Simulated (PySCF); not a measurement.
## A study: ClH3Sn, SMILES `Cl[SnH3]`

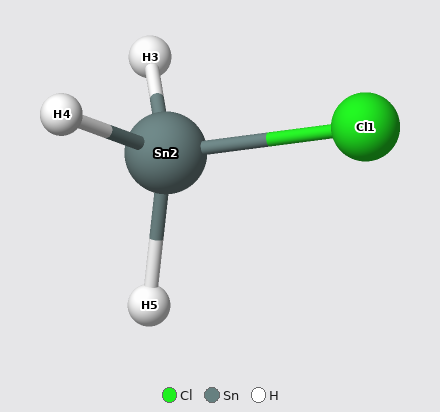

The molecule, with its atoms numbered as below. No frequency check shows the geometry to be a minimum.

Cartesian coordinates (Å):

```
Cl1     -1.7493    0.0000   -0.0001
Sn2      0.5315    0.0000    0.0000
H3       1.0534    1.3703    0.8081
H4       1.0562    0.0147   -1.5890
H5       1.0534   -1.3850    0.7826
```

## 1. Bonding charge

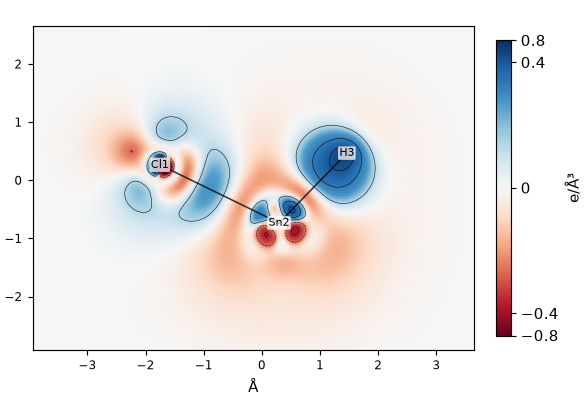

Deformation density (molecule less spherical, spin-averaged free atoms) in the plane of Cl1, Sn2 and H3; colour scale in e/Å³, logarithmic beyond ±0.1; blue: gain, red: loss.

PySCF calculation, PBE/def2-TZVP, gas phase; geometry: GFN2-xTB. Core potentials replace the inner electrons of Sn; spin–orbit coupling isn't included.

Q: Describe the bonding that the map shows.

A: Sn2–H3: +0.22 e/Å³ at the bond critical point (bond length 1.67 Å, Mayer order 0.9). Cl1–Sn2: +0.06 e/Å³ at the bond critical point (bond length 2.28 Å, Mayer order 1.0). In all, 1.0 electrons gather in the regions of gain relative to the promolecule. A small or negative value marks a very polar bond, one between electron-rich atoms, whose free-atom densities already overlap strongly, a long bond to a heavier atom, or a closed-shell contact such as a hydrogen bond.

Q: Where do the Hirshfeld charges lie?

A: The highest Hirshfeld charge is on Sn2 (+0.43 e), the lowest on Cl1 (−0.19 e).

```csv
atom,charge (e)
Cl1,−0.19
Sn2,+0.43
H3,−0.08
H4,−0.08
H5,−0.08
```

## 2. Bond critical points

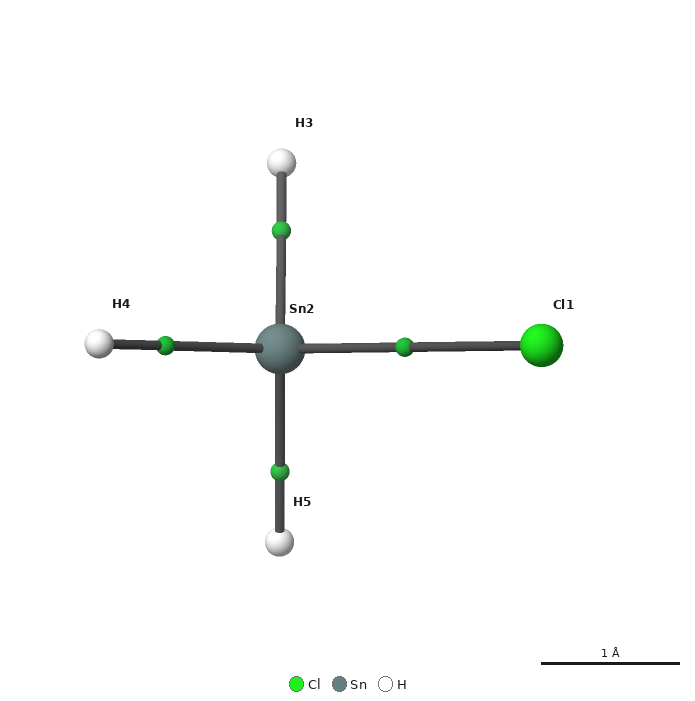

Molecular graph of the electron density (QTAIM): bond paths, bond critical points (green), ring points (magenta, if any); weak paths are dashed.

Q: How many critical points of each kind are there, and does the count close?

A: 5 nuclei, 4 bond, 0 ring and 0 cage critical points: 5 − 4 + 0 − 0 = 1, as the Poincaré–Hopf relation requires.

Q: Give the properties at the bond critical points.

A:
| bond | length (Å) | ρ (a.u.) | ∇²ρ (a.u.) | ε | H (a.u.) |
| --- | --- | --- | --- | --- | --- |
| Sn2–H4 (3 alike) | 1.673 | 0.121 | +0.07 | 0.02 | −0.065 |
| Cl1–Sn2 | 2.281 | 0.097 | +0.21 | 0.00 | −0.034 |

Q: What kind of interaction is Cl1–Sn2?

A: Polar or intermediate (positive Laplacian, negative energy density H): ρ = 0.097, ∇²ρ = +0.21, H = −0.034 a.u.

## 3. Electrostatic potential

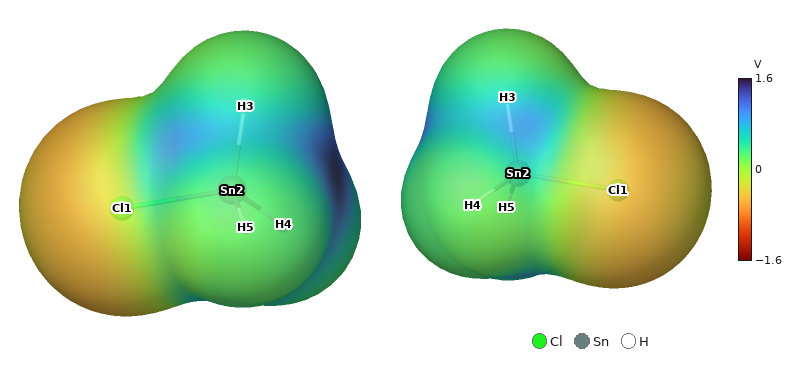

Electrostatic potential on the surface of electron density 0.001 a.u. (back view left, front view right).

Q: Where are the extremes of the potential on the surface?

A: Highest: 1.52 V, near Sn2 (2.16 Å), H5 (2.16 Å) and H4 (2.29 Å). Further maxima include 0.95 V, near H4 (2.15 Å), Sn2 (2.22 Å) and H5 (2.29 Å), and at like points elsewhere; −0.27 V, 2.0 Å from Cl1. Lowest: −0.55 V, 2.1 Å from Cl1, and at like points elsewhere. The surface is sampled at points, so like sites can differ by a few per cent and only the strongest of them is named.

Q: What volume does the surface enclose, and what is the dipole moment?

A: About 95 Å³; the dipole moment is 1.9 D.

## 4. In an electric field

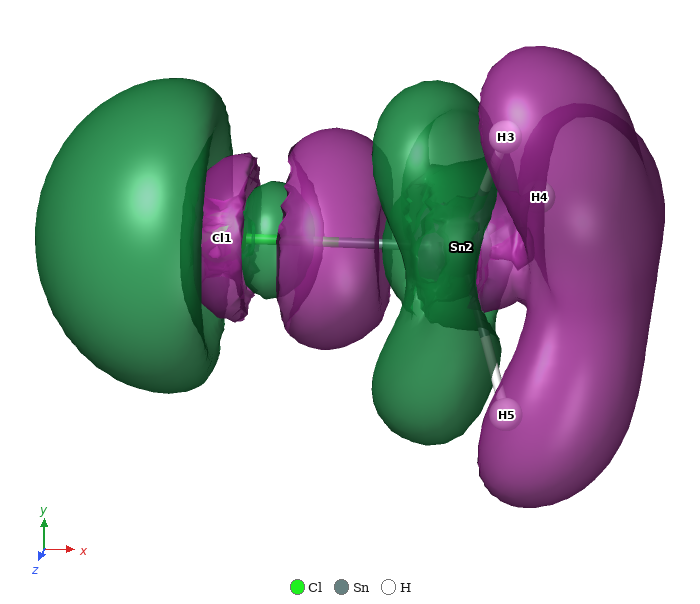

Change of the electron density in a uniform field of 0.21 V/Å, surfaces at ±0.001 e/Å³ (green: gain, purple: loss).

Method: PBE/def2-TZVP; geometry: GFN2-xTB; program: PySCF. Core potentials replace the inner electrons of Sn; spin–orbit coupling isn't included. A basis without diffuse functions makes polarisabilities too small.

Q: Along which Cartesian direction does the field point?

A: Along +x: electrons gather on the −x side, against the field.

Q: What dipole is induced, and what polarisability does it imply?

A: The induced dipole is 0.60 D (along the field); α along this axis, from the fields in both directions, is 59 bohr³ (8.8 Å³).

Q: Which atoms gain and lose the most charge?

A: Electrons gather most on Cl1 (Hirshfeld charge changes by −0.025 e) and leave Sn2 most (+0.008 e); 0.046 electrons are displaced in all.

Run times: of two timed runs behind this (inputs of 5 atoms), the shorter took 8.6 s of wall time and the longer 19 s, on one thread of Arm Neoverse V2. The hosts were shared, so the times are rough.
